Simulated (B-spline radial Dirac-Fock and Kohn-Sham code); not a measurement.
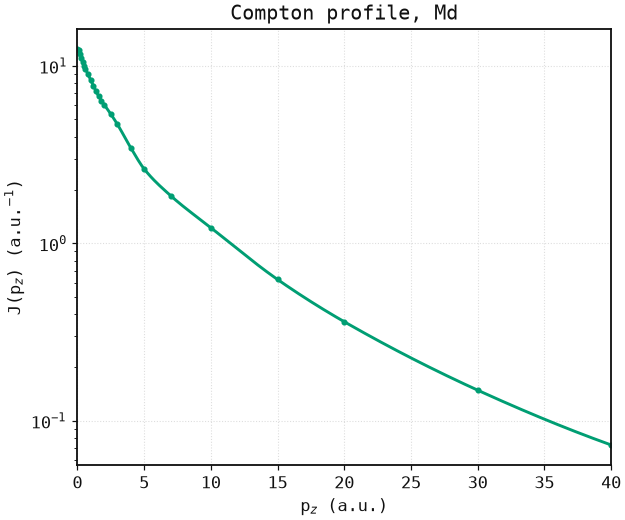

The total Compton profile J(pz). The figure is for the mendelevium atom, configuration [Rn] 5f13 6d1 7s1, which is not the ground configuration. The calculation used the impulse approximation on the Dirac–Fock momentum density (average of configuration) (a radial B-spline solver).

Question: What is the half width at half maximum?

Answer: About 1.9 a.u.

Question: What is the peak value?

Answer: J(0) = 12.5 a.u.⁻¹.
